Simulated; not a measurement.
# C2H7OSi (SMILES [CH2]C[SiH2]O) (doublet): what the fields show

Input file:

```
crystal:
  periodic: [false, false, false]
  atoms:
    - {symbol: C, position_ang: [-1.210004, 0.894774, -0.389003]}
    - {symbol: C, position_ang: [0.256964, 0.915873, -0.272182]}
    - {symbol: Si, position_ang: [0.836578, -0.682345, 0.553620]}
    - {symbol: O, position_ang: [0.339903, -2.009074, -0.289005]}
    - {symbol: H, position_ang: [-1.692781, 0.489407, -1.268800]}
    - {symbol: H, position_ang: [-1.838617, 1.198563, 0.438135]}
    - {symbol: H, position_ang: [0.613605, 1.745737, 0.349408]}
    - {symbol: H, position_ang: [0.749398, 0.984368, -1.247330]}
    - {symbol: H, position_ang: [2.318635, -0.771119, 0.581995]}
    - {symbol: H, position_ang: [0.298523, -0.694995, 1.943150]}
    - {symbol: H, position_ang: [-0.606902, -2.128087, -0.379190]}
basis:
  gaussian: {orbitals: def2-TZVPP}
magnetization: {spin_polarized: true, initial_magnetization: 1}
hamiltonian: {xc: pbe0, dispersion: d4}
output: {orbitals: {seedname: orbitals}}
```

Run with:

```sh
dft run in.yaml --threads 4 --pin off --events-out ev --progress --plain --max-ram 10444MiB
```

Geometry: PBE0-D4/def2-TZVP.

These are results of UKS PBE0-D4/def2-TZVPP, not measurements.

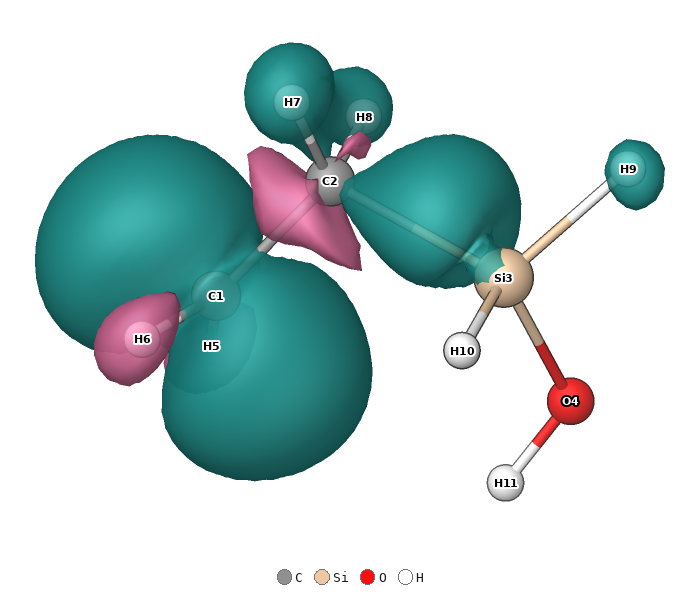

Figure 1. Isosurfaces of the spin density at +0.015 (teal) and −0.015 e/Å³ (pink), seen at a tilt.

Q: Where is the unpaired spin?

A: The unpaired spin (1 electron) lies mostly on C1 (about 0.7) and Si3 (about 0.1), in electrons by Hirshfeld's partition.

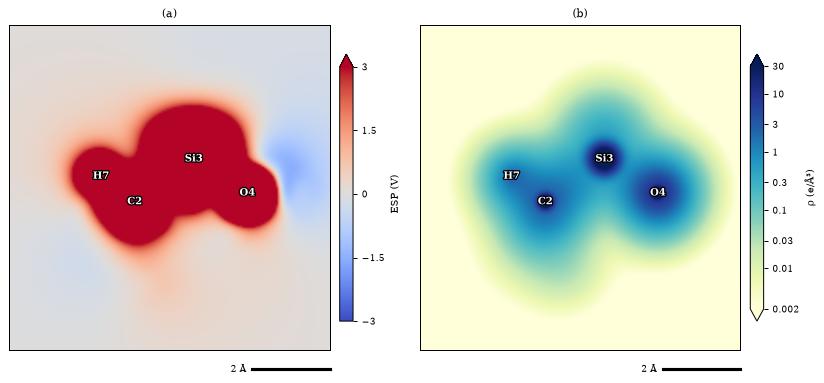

Figure 2. (a) molecular electrostatic potential; (b) electron density on the plane of atoms C2, Si3 and O4.

Q: Describe what can be read from this map.

A: The plane passes through C, Si, O and H nuclei. Si–O (1.65 Å): ρ at the midpoint is about 1.2 e/Å³. C–Si (1.89 Å): ρ is about 0.94 e/Å³ halfway. C–H (1.10 Å): ρ at the midpoint is about 1.9 e/Å³. In this plane, outside the dense part of the molecule, the potential is most negative (−1.5 V) near O4.

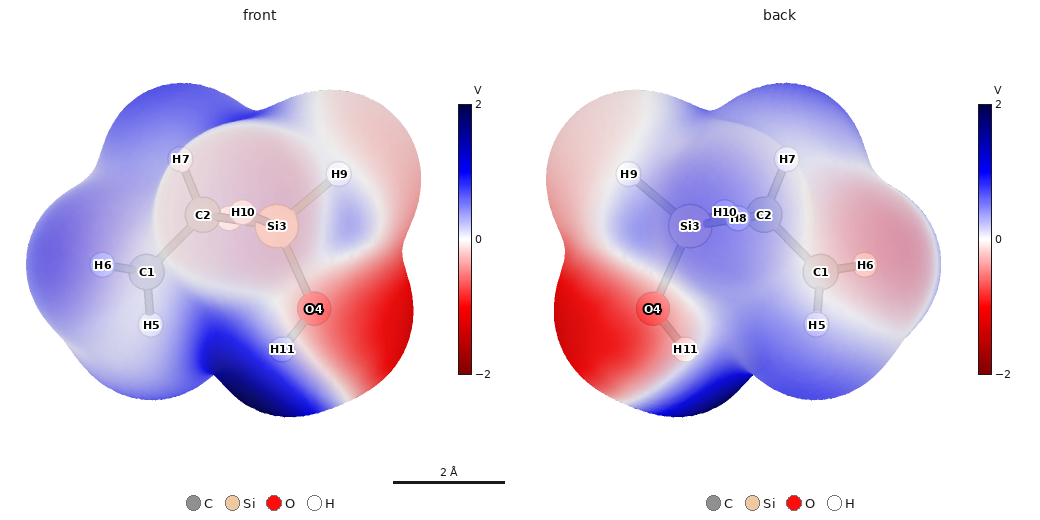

Figure 3. The molecular electrostatic potential painted on the density surface at 0.001 e/bohr³, seen from the front and from behind; the colour scale runs from red (negative) to blue (positive).

Q: Which sites attract a positive test charge, and which a negative one?

A: A positive charge is drawn to the negative regions and a negative charge to the positive ones. The most negative region (about −1.2 V, or −28 kcal/mol for a unit charge) lies over O4, the most positive (about +1.9 V, or +44 kcal/mol for a unit charge) over H11. O4 is a likely acceptor of a hydrogen bond.

A run of the PBE0-D4/def2-TZVPP single point behind this (11 atoms in its input) took 3.9 s of wall time on 4 threads of Arm Neoverse V1. The host was shared, so the time is rough. The program was a development build.
